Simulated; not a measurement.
# Ta2NF2 MXene bilayer (AA) in a perpendicular field

Aim: how the Ta2NF2 MXene bilayer (AA) screens a field along its normal, and what the field does to its bands. A positive field points along +c.

Calculated with an electronic-structure code; plane-wave DFT, PBE-D3(BJ), built-in PAW.

### Step 1. The structure

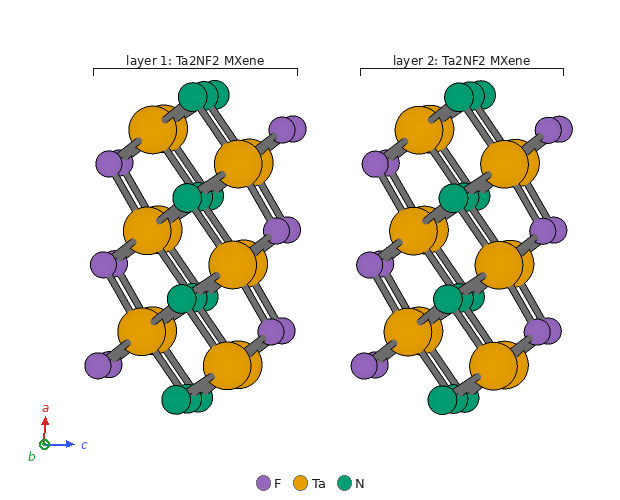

The starting structure, seen from the side, with the c axis across the page (fluorine purple, tantalum orange, nitrogen teal). 3×2×1 cells are drawn. Some periodic images of atoms are drawn too.

The cell holds 10 atoms: 4 F, 4 Ta and 2 N. Its edges and angles: a = 3.155 Å, b = 3.155 Å, c = 54.760 Å, α = 90.0°, β = 90.0°, γ = 120.0°. Regions: layer 1: Ta2NF2 MXene, 5 atoms (2 F, 2 Ta and 1 N); layer 2: Ta2NF2 MXene, 5 atoms (2 F, 2 Ta and 1 N). Vacuum lies along c.

### Step 2. Relaxation

The starting cell is a guess, so the in-plane lattice and the atoms are relaxed first, with the slab cut off from its images along the normal.

input.yaml

```yaml
crystal:
  lattice:
    - [3.15458, 0.0, 0.0]
    - [-1.57729, 2.7319464183, 0.0]
    - [0.0, 0.0, 54.7604793873]
  atoms:
    - { symbol: F, position: [0.3333333333, 0.6666666667, 0.3917058477] }
    - { symbol: Ta, position: [0.6666666667, 0.3333333333, 0.4107963786], spin: 1.0 }
    - { symbol: "N", position: [0.0, 0.0, 0.4335265161] }
    - { symbol: Ta, position: [0.3333333333, 0.6666666667, 0.4562566535], spin: 1.0 }
    - { symbol: F, position: [0.6666666667, 0.3333333333, 0.4753471844] }
    - { symbol: F, position: [0.3333333333, 0.6666666667, 0.5246528156] }
    - { symbol: Ta, position: [0.6666666667, 0.3333333333, 0.5437433465], spin: 1.0 }
    - { symbol: "N", position: [0.0, 0.0, 0.5664734839] }
    - { symbol: Ta, position: [0.3333333333, 0.6666666667, 0.5892036214], spin: 1.0 }
    - { symbol: F, position: [0.6666666667, 0.3333333333, 0.6082941523] }
  periodic: [true, true, false]
magnetization:
  spin_polarized: true
kpoints:
  mp_grid: { grid: [12, 12, 1] }
hamiltonian:
  xc: pbe
  dispersion: d3bj
scf:
  occupations: { method: fermi_dirac, width: 0.05 }
  convergence: { dr2_threshold: 1.0e-09 }
relax:
  f_tol: 0.004
  max_steps: 90
  cell: {}
output:
  write_potential: true
  write_density: true
  volumetric_format: npy
```

Launch:

```bash
dft run input.yaml --threads 4 --pin off --max-ram 12288MiB --backend cpu --events-out ev --progress --plain --runs-dir out
```

Numbers of over 12 decimals in the logs are rounded to 6 here.

What it wrote:

```text
Warning: relax.cell: scf.convergence.dr2_threshold = 1e-9 eV is looser than the 2.09257309356e-10 eV advised for a relaxation that steers and ends on the stress (1e-10 eV for each atom of the cell: 10, times the square of relax.cell.stress_2d_tol = 0.05 N/m over 21.9 Å (the atoms' height at the walk's start and 5 Å past either face), 2.287e-2 GPa, over a crystal's default 0.05). What an SCF threshold leaves in a stress goes as its square root, and in the free energy as the threshold itself, and one threshold admits the most on a small cell: [figures from the program's tests cut] Set scf.convergence.dr2_threshold to 2.09257309356e-10 eV or tighter. [rest of the remark cut]
Engine: dft, x86_64-unknown-linux-gnu
Pseudopotentials: kind: paw
Pseudopotential: F, paw, valence charge 7, recommended cutoff 420 eV (normal), F.paw
Pseudopotential: Ta, paw, valence charge 13, recommended cutoff 420 eV (normal), Ta.paw
Pseudopotential: N, paw, valence charge 5, recommended cutoff 420 eV (normal), N.paw
Functional definition: PBE
  parameter kappa = 0.804
  parameter beta = 0.066725
  exchange = pbe_x(kappa = kappa, mu = beta*pi^2/3)
  correlation = pbe_c(beta = beta)
Crystal: 10 atoms, lattice volume = 471.934 Å³
Basis set: ecut = 420 eV, 9135 PW (Γ), exchange–correlation on 48×48×750 points (8 copies of the dense FFT grid, shifted against one another)
Bands: 57, of which v1, the nominal top of the filled ones, is band 45 counted from 1 (44 counted from 0)
Symmetry: 12 space group operations
Space group: P-3m1 (ITA 164), of the structure as read, at distance tolerance 7.8e-5 Å
Magnetic group: BNS 164.85 (UNI 1315), of the structure as read, at distance tolerance 7.8e-5 Å
k-points: 19 of 144
Non-local potential: F, projectors of the file, l = 0: 2, l = 1: 2, l = 2: 1
Non-local potential: Ta, projectors of the file, l = 0: 3, l = 1: 2, l = 2: 2, l = 3: 1
Non-local potential: N, projectors of the file, l = 0: 2, l = 1: 2, l = 2: 1
PAW form: soft (Blöchl's): semilocal exchange-correlation on the pseudo side does not see the compensation charge
PAW one-centre angular grid: F, 110 points (default); XC on 64 Gauss nodes
PAW one-centre angular grid: Ta, 590 points (default); XC on 64 Gauss nodes
PAW one-centre angular grid: N, 110 points (default); XC on 64 Gauss nodes
Initial density: superposition of atomic densities (neutral atoms: chi_scale 0, normalization atom)
Starting moments: Σ|m| = 4 μB on 4 of 10 sites
Initial wavefunctions: pseudopotential atomic-orbital guess
Functional: x = pbe(κ = 0.804, μ = 0.219515), c = pbe(β = 0.066725)
SCF iter   1: F=—  HF=-43739.191096 eV  |F-HF|=—  |Δ(HF+E_count)|=         —  Δρ=3.41e-2 (↑3.41e-2 ↓3.06e-2)  dr2=3.09e1  dr2_m=1.91e-1  M=2.002 μB ∫|m|=2.015 μB  β_m=0.30  ethr=3.10e-3  ⟨swp⟩=13.6  Hψ=14952  notcnv=0  defer=6
Mixer restart at iter 1: flushing history
preconditioner: auto → LDOS  [metal: Δε(μ)=0.015 eV  Ē_g=11.130 eV  σ=0.050 eV  W_gap=0.07  n_scr=36 (ndim 8)  ℏωp=12.1 eV  f_vac=0.729  D(μ)=6.01/eV (n_scr^D=26)]
spin=Collinear: LDOS preconditioning applied to the charge; magnetization (m = ρ↑ − ρ↓) channel mixes plain (no charge-response kernel on spin).
SCF iter   2: F=—  HF=-43735.880595 eV  |F-HF|=—  |Δ(HF+E_count)|=    3.31e0  Δρ=2.46e-2 (↑2.46e-2 ↓2.22e-2)  dr2=1.68e1  dr2_m=1.00e-1  M=1.949 μB ∫|m|=1.960 μB  β_m=0.60  ethr=3.10e-3  ⟨swp⟩=3.7  Hψ=4290  notcnv=0  defer=79
SCF iter   3: F=—  HF=-43732.374114 eV  |F-HF|=—  |Δ(HF+E_count)|=    3.51e0  Δρ=5.56e-3 (↑5.56e-3 ↓5.37e-3)  dr2=4.99e-1  dr2_m=1.12e-2  M=1.573 μB ∫|m|=1.584 μB  β_m=0.65  ethr=3.10e-3  ⟨swp⟩=5.6  Hψ=6140  notcnv=0  defer=84
SCF iter   4: F=—  HF=-43732.461934 eV  |F-HF|=—  |Δ(HF+E_count)|=   8.78e-2  Δρ=1.92e-3 (↑1.83e-3 ↓1.92e-3)  dr2=2.56e-2  dr2_m=3.33e-3  M=1.362 μB ∫|m|=1.370 μB  β_m=0.74  ethr=5.55e-4  ⟨swp⟩=4.5  Hψ=5012  notcnv=0  defer=66
SCF iter   5: F=—  HF=-43732.503455 eV  |F-HF|=—  |Δ(HF+E_count)|=         —  Δρ=1.28e-3 (↑1.28e-3 ↓1.22e-3)  dr2=3.40e-3  dr2_m=6.27e-3  M=1.001 μB ∫|m|=1.015 μB  β_m=0.74  ethr=2.84e-5  ⟨swp⟩=4.5  Hψ=5752  notcnv=0  defer=58
SCF iter   6: F=—  HF=-43732.507102 eV  |F-HF|=—  |Δ(HF+E_count)|=   3.65e-3  Δρ=7.16e-4 (↑7.16e-4 ↓7.02e-4)  dr2=4.76e-4  dr2_m=2.09e-3  M=0.868 μB ∫|m|=0.882 μB  β_m=0.87  ethr=3.77e-6  ⟨swp⟩=3.7  Hψ=5132  notcnv=0  defer=55
SCF iter   7: F=—  HF=-43732.510430 eV  |F-HF|=—  |Δ(HF+E_count)|=   3.33e-3  Δρ=3.14e-4 (↑3.14e-4 ↓2.43e-4)  dr2=1.35e-4  dr2_m=3.08e-4  M=0.678 μB ∫|m|=0.688 μB  β_m=0.93  ethr=5.28e-7  ⟨swp⟩=4.5  Hψ=5695  notcnv=0  defer=56
SCF iter   8: F=—  HF=-43732.511389 eV  |F-HF|=—  |Δ(HF+E_count)|=   9.58e-4  Δρ=1.58e-4 (↑1.58e-4 ↓1.53e-4)  dr2=7.23e-5  dr2_m=9.51e-5  M=0.567 μB ∫|m|=0.574 μB  β_m=0.97  ethr=1.51e-7  ⟨swp⟩=5.2  Hψ=5942  notcnv=0  defer=56
SCF iter   9: F=—  HF=-43732.511846 eV  |F-HF|=—  |Δ(HF+E_count)|=   4.57e-4  Δρ=9.30e-5 (↑7.30e-5 ↓9.30e-5)  dr2=1.82e-5  dr2_m=2.77e-5  M=0.447 μB ∫|m|=0.452 μB  β_m=0.98  ethr=8.04e-8  ⟨swp⟩=5.3  Hψ=6187  notcnv=0  defer=56
SCF iter  10: F=—  HF=-43732.511978 eV  |F-HF|=—  |Δ(HF+E_count)|=   1.32e-4  Δρ=5.21e-5 (↑4.90e-5 ↓5.21e-5)  dr2=9.18e-6  dr2_m=1.03e-5  M=0.386 μB ∫|m|=0.390 μB  β_m=0.99  ethr=2.03e-8  ⟨swp⟩=5.4  Hψ=6439  notcnv=0  defer=56
SCF iter  11: F=—  HF=-43732.512049 eV  |F-HF|=—  |Δ(HF+E_count)|=   7.13e-5  Δρ=2.66e-5 (↑2.51e-5 ↓2.66e-5)  dr2=4.98e-6  dr2_m=2.33e-6  M=0.322 μB ∫|m|=0.326 μB  β_m=0.96  ethr=1.02e-8  ⟨swp⟩=5.5  Hψ=6651  notcnv=0  defer=56
SCF iter  12: F=—  HF=-43732.512068 eV  |F-HF|=—  |Δ(HF+E_count)|=   1.91e-5  Δρ=1.71e-5 (↑1.32e-5 ↓1.71e-5)  dr2=9.27e-7  dr2_m=8.84e-7  M=0.288 μB ∫|m|=0.291 μB  β_m=0.98  ethr=5.54e-9  ⟨swp⟩=5.3  Hψ=6204  notcnv=0  defer=56
SCF iter  13: F=—  HF=-43732.512078 eV  |F-HF|=—  |Δ(HF+E_count)|=   9.84e-6  Δρ=1.09e-5 (↑9.74e-6 ↓1.09e-5)  dr2=2.96e-7  dr2_m=4.13e-7  M=0.262 μB ∫|m|=0.265 μB  β_m=0.99  ethr=1.03e-9  ⟨swp⟩=6.0  Hψ=7093  notcnv=0  defer=56
SCF iter  14: F=—  HF=-43732.512084 eV  |F-HF|=—  |Δ(HF+E_count)|=   5.65e-6  Δρ=7.82e-6 (↑6.31e-6 ↓7.82e-6)  dr2=1.12e-7  dr2_m=2.01e-7  M=0.239 μB ∫|m|=0.242 μB  β_m=1.00  ethr=3.29e-10  ⟨swp⟩=6.4  Hψ=7674  notcnv=0  defer=56
SCF iter  15: F=—  HF=-43732.512089 eV  |F-HF|=—  |Δ(HF+E_count)|=   5.02e-6  Δρ=4.14e-6 (↑3.15e-6 ↓4.14e-6)  dr2=5.41e-8  dr2_m=4.94e-8  M=0.203 μB ∫|m|=0.205 μB  β_m=1.00  ethr=1.25e-10  ⟨swp⟩=7.6  Hψ=8869  notcnv=0  defer=56
[...]
relax step  12: F+E_penalty+E_count = -43736.80227400 eV  Δ(F+E_penalty+E_count) = +9.781e-5 eV  max|allowed force component| = 1.309e-2 eV/Å  Δτ_max = 0.0143 Å  P = +0.194 N/m  Ω = 511.385 Å³  energy of the carried Pulay correction = -2.400e-3 eV  fix = [c, alpha, beta]  reactions: c +0.000 N/m  (8 SCF iters, accepted)
relax step  13: F+E_penalty+E_count = -43736.80195005 eV  Δ(F+E_penalty+E_count) = +3.240e-4 eV  max|allowed force component| = 6.716e-4 eV/Å  Δτ_max = 0.0030 Å  P = -0.012 N/m  Ω = 511.798 Å³  energy of the carried Pulay correction = -2.776e-3 eV  fix = [c, alpha, beta]  reactions: c -0.000 N/m  (7 SCF iters, accepted)
iter 1 solved again at ethr=7.41e-8 eV; its pass at ethr=3.10e-3 eV (dr2=6.67e-5 eV) is discarded
SCF iter   1: F=—  HF=-43736.803392 eV  |F-HF|=—  |Δ(HF+E_count)|=         —  Δρ=2.98e-5 (↑2.98e-5 ↓2.98e-5)  dr2=9.23e-7  dr2_m=4.94e-11  M=-0.000 μB ∫|m|=0.000 μB  β_m=0.65  ethr=7.41e-8  ⟨swp⟩=8.4  Hψ=26574  notcnv=0
preconditioner: auto → LDOS  [metal: Δε(μ)=0.113 eV  Ē_g=9.435 eV  σ=0.050 eV  W_gap=0.46  n_scr=30 (ndim 8)  ℏωp=11.6 eV  f_vac=0.750  D(μ)=3.61/eV (n_scr^D=18)]
spin=Collinear: LDOS preconditioning applied to the charge; magnetization (m = ρ↑ − ρ↓) channel mixes plain (no charge-response kernel on spin).
SCF iter   2: F=—  HF=-43736.804331 eV  |F-HF|=—  |Δ(HF+E_count)|=   9.39e-4  Δρ=1.02e-5 (↑1.02e-5 ↓1.02e-5)  dr2=1.89e-7  dr2_m=1.83e-11  M=-0.000 μB ∫|m|=0.000 μB  β_m=0.53  ethr=1.03e-9  ⟨swp⟩=4.3  Hψ=5738  notcnv=0
SCF iter   3: F=—  HF=-43736.804589 eV  |F-HF|=—  |Δ(HF+E_count)|=   2.58e-4  Δρ=4.82e-6 (↑4.82e-6 ↓4.82e-6)  dr2=1.92e-8  dr2_m=9.11e-12  M=-0.000 μB ∫|m|=0.000 μB  β_m=0.66  ethr=2.10e-10  ⟨swp⟩=3.7  Hψ=4212  notcnv=0
SCF iter   4: F=—  HF=-43736.804738 eV  |F-HF|=—  |Δ(HF+E_count)|=   1.49e-4  Δρ=2.15e-7 (↑2.11e-7 ↓2.15e-7)  dr2=6.95e-10  dr2_m=1.93e-12  M=-0.000 μB ∫|m|=0.000 μB  β_m=0.74  ethr=2.14e-11  ⟨swp⟩=4.9  Hψ=5350  notcnv=0
SCF iter   5: F=-43736.804740 eV  HF=-43736.804740 eV  |F-HF|=9.81e-8  |Δ(HF+E_count)|=   1.49e-6  Δρ=6.36e-8 (↑5.83e-8 ↓6.36e-8)  dr2=1.14e-10  dr2_m=3.79e-13  M=-0.000 μB ∫|m|=0.000 μB  ethr=1.00e-12  ⟨swp⟩=17.1  Hψ=20439  notcnv=0
the starting moments were not kept: the SCF closed with an absolute magnetisation of 3.6e-6 μB, where they sum to 4 μB in size (4 sites). That is at most 0.1 of that sum. Measured as dr2_m measures the in/out step, that magnetisation stands 7.4e-13 eV from none, at or under the dr2_threshold of 1.0e-9 eV: it is no larger than a step whose dr2_m would equal this threshold.
SCF 14 converged in 5 iterations: F = -43736.804740 eV  dr2 = 1.14e-10
relax step  14: F+E_penalty+E_count = -43736.80473997 eV  Δ(F+E_penalty+E_count) = -2.790e-3 eV  max|allowed force component| = 7.195e-4 eV/Å  Δτ_max = 0.0000 Å  P = +0.011 N/m  Ω = 511.798 Å³  fix = [c, alpha, beta]  reactions: c +0.000 N/m  stress off target by 1.13e-2 N/m on what of the cell is left free  SCF on the basis re-selected at this cell (its energy is not comparable with the rows above)  (5 SCF iters)
basis re-selected at this cell: Δ(F+E_penalty+E_count) = -2.790e-3 eV, ΔP = +0.023 N/m vs the last step (what re-selecting the basis moved, of the pressure what is left beyond the Pulay correction that the steps carried, after the strain that the cell walked since its last selection, with what the two solves' SCF thresholds leave and, on support functions, any second-order correction that the steps lacked; it is no m [...]
WARN: The output density's exchange-correlation potential varies sharply where the density is thin. Do not read a vacuum level from v_tot or v_xc, or from such a field of the output density. On a cell that repeats whose density bears no net charge and no dipole along the vacuum's axis use v_es (v_loc + v_h of the components); under efield.dipole_correction with no amplitude use v_es + v_field, which holds any externa [...]
SCF converged after 5 iterations
Magnetization: -0.0000 μB (45.0000 up, 45.0000 down)
Absolute magnetization: 0.0000 μB (∫|ρ↑−ρ↓|, with the PAW one-centre terms)
Spin contamination: 0.0000 ħ² per cell (⟨S²⟩ above its minimum at these occupations)
Per-site moments (μB) at R_I (Å): [(-1.1064999725752406e-8, 0.956510), (-4.2492177537957437e-7, 0.883213), (3.770209730972315e-8, 0.882991), (3.9518857148800896e-7, 0.882991), (1.4163349513983564e-8, 0.952878), (1.4163349510299235e-8, 0.952878), (3.951885714967667e-7, 0.882991), (3.7702097314577307e-8, 0.882991), (-4.24921775336984e-7, 0.883213), (-1.1064999683752786e-8, 0.956510)]
Free energy (F): -43736.804740 eV
Harris-Foulkes:  -43736.804740 eV  (|F-HF|=9.81e-8)
Internal energy: -43736.775349 eV  (E = F + TS)
E sigma→0 (E₀):  -43736.790044 eV
Entropy (-TS):   -0.029391 eV (-2.939 meV/atom)
Fermi energy:    -3.599034 eV
--- Per-component energies (eV) ---
  E_band       = -2321.630733
  E_kinetic    = 2567.539159
  E_local      = -744697.790884  (includes V_loc(G=0)·N_el)
  E_nonlocal   = 446.083268
  E_hartree    = 370750.515680
  E_xc         = -1315.795011
  E_vxc        = -1381.662898  (∫ρ·V_xc dr)
  E_paw        = -34645.063118  (= ΣΔE_a)
  E_vpaw       = -756.837712  (= ΣTr[D̂ρ^β])
  E_aug_tail   = 0.009129  (compensation charges beyond the density's cutoff)
  E_ewald      = 363160.075478
  E_disp       = -2.349050  (pairwise vdW)
  E_smearing   = -0.029391  (= −TS)
  E_closure    = 0.000000  (closes the sum)
  Σ components = -43736.804740   (vs F -43736.804740, Δ=0.00e0)
--- Forces (eV/Å), atoms counted from 1 ---
  atom   1  F      0.00000000     0.00000000     0.00057967
  atom   2  Ta     0.00000000    -0.00000000     0.00071946
  atom   3  N      0.00000000    -0.00000000     0.00042350
  atom   4  Ta     0.00000000     0.00000000    -0.00006088
  atom   5  F      0.00000000    -0.00000000     0.00046959
  atom   6  F      0.00000000     0.00000000    -0.00046959
  atom   7  Ta     0.00000000    -0.00000000     0.00006088
  atom   8  N     -0.00000000     0.00000000    -0.00042350
  atom   9  Ta    -0.00000000     0.00000000    -0.00071946
  atom  10  F     -0.00000000    -0.00000000    -0.00057967
  max |Σ_I F_I| component: 4.63e-18 eV/Å
--- 2D stress c σ (N/m, compression-positive) ---
        0.011267       0.000000      -0.000000
        0.000000       0.011267      -0.000000
       -0.000000      -0.000000       0.000000
  P = ½ c Tr σ = 0.0113 N/m
--- Band table (eV; the first three rows and the last of 38) ---
  k-point 0 ↑: bands = [... 41 lower, -6.0367, -6.0300, -6.0300, -4.3836, -4.0994, -3.6992, -3.6345, -2.4904, ... 8 higher]
  k-point 1 ↑: bands = [... 41 lower, -6.1943, -5.8992, -5.8899, -4.1739, -3.9679, -3.3743, -3.3517, -2.7373, ... 8 higher]
  k-point 2 ↑: bands = [... 41 lower, -6.5258, -5.5104, -5.4989, -3.9861, -3.9202, -2.9685, -2.9422, -2.8318, ... 8 higher]
  k-point 18 ↓: bands = [... 41 lower, -5.2878, -5.1951, -5.1951, -5.1656, -5.1554, -1.6084, -1.6084, -1.4654, ... 8 higher]
  the weakly bound empty levels are not read free of the cell's end (no_gap_told)
--- Relaxed structure (12 steps of the walk, 11 accepted, 2 SCFs on fresh bases) ---
  F+E_penalty+E_count = -43736.80473997 eV   max|allowed force component| = 7.195e-4 eV/Å   (the final SCF, on the basis selected at the relaxed cell)
  cell:  # Å, volume = 511.7976 Å³
    - [3.285112, 0.0, 0]
    - [-1.642556, 2.844991, 0]
    - [0, 0, 54.7604793873]
  atoms:
    - { symbol: F, position: [0.333333, 0.666667, 0.396267] }
    - { symbol: Ta, position: [0.666667, 0.333333, 0.420628] }
    - { symbol: N, position: [0, 0, 0.438771] }
    - { symbol: Ta, position: [0.333333, 0.666667, 0.456893] }
    - { symbol: F, position: [0.666667, 0.333333, 0.480973] }
    - { symbol: F, position: [0.333333, 0.666667, 0.519027] }
    - { symbol: Ta, position: [0.666667, 0.333333, 0.543107] }
    - { symbol: N, position: [0, 0, 0.561229] }
    - { symbol: Ta, position: [0.333333, 0.666667, 0.579372] }
    - { symbol: F, position: [0.666667, 0.333333, 0.603733] }
```

The job ended after 3.2 min (4 threads of AMD EPYC 9R14 (Zen 4), shared host; peak memory 1.7 GiB).

Step by step:

```
step  energy less that of the first step (eV)  largest force component (eV/Å)  volume (Å³)
   1                                   0.0000                          5.7962       471.93
   2                                  -3.7070                          1.9417       475.60
   3                                  -3.3529                          3.9661       511.83
   4                                  -4.1735                          0.3964       498.26
   5                                  -4.2110                          0.1263       505.72
   6                                  -4.2293                          0.0844       508.56
   7                                  -4.2310                          0.0509       508.76
   8                                  -4.2313                          0.0240       508.91
   9                                  -4.2316                          0.0086       508.69
  10                                  -4.2316                          0.0010       508.68
 11*                                  -4.2903                          0.0014       508.68
  12                                  -4.2902                          0.0131       511.38
  13                                  -4.2899                          0.0007       511.80
 14*                                  -4.2927                          0.0007       511.80
```

Relaxation steps marked * repeat the geometry before them on a plane-wave basis chosen anew for their cell, so energy and pressure can jump there. Relaxation step 3 was tried and not accepted.

The run keeps the 12 symmetry operations that it works with, so distortions that break them were not tested.

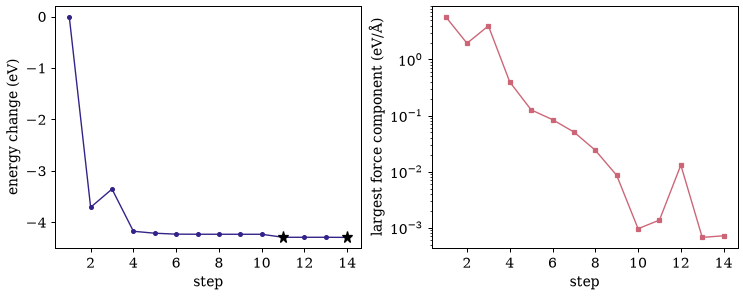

Energy and largest force along the relaxation. Stars mark steps on a basis chosen anew.

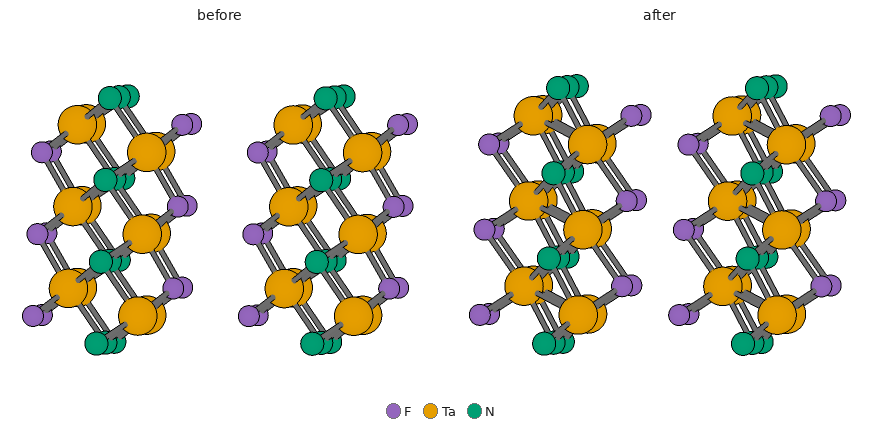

The structure before and after the relaxation, drawn at the same scale.

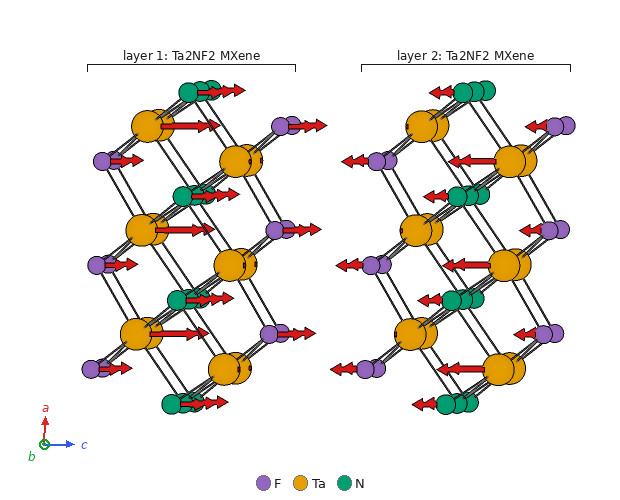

Displacements in the relaxation, exaggerated, measured against the changing cell; the longest in the cell stands for 0.54 Å. 3×2×1 cells are drawn. Some periodic images of atoms are drawn too.

```
cell as run  before  after  change
      a (Å)   3.155  3.285  +4.1 %
      b (Å)   3.155  3.285  +4.1 %
```

The atoms that moved most (Å, along periodic axes as changes of fractional coordinates times the final cell, across vacuum about the mean position):

```
atom     dx     dy      dz  length
 Ta2  0.000  0.000   0.538   0.538
 Ta9  0.000  0.000  -0.538   0.538
  F5  0.000  0.000   0.308   0.308
  F6  0.000  0.000  -0.308   0.308
  N3  0.000  0.000   0.287   0.287
  N8  0.000  0.000  -0.287   0.287
 F10  0.000  0.000  -0.250   0.250
  F1  0.000  0.000   0.250   0.250
```

This step gave:

- energy at zero smearing: -43736.7900 eV

The lattice constant a goes from 3.155 to 3.285 Å.

(Continued in part 2 of 3.)

[Logs are printed without paths, hosts, clocks, repeated set-up lines and the standing remarks that a program may print on its own settings, such as how far it seeks lower states.]

[Hosts, paths, dates, database ids (printed as entryN), source tags and the programs' standing remarks are cut or masked in the printed files.]

[Maps of the electrostatic potential energy from the program leave out the sawtooth potential of an applied field or a dipole correction, so their vacuum need not be flat; planar profiles and work functions include it.]
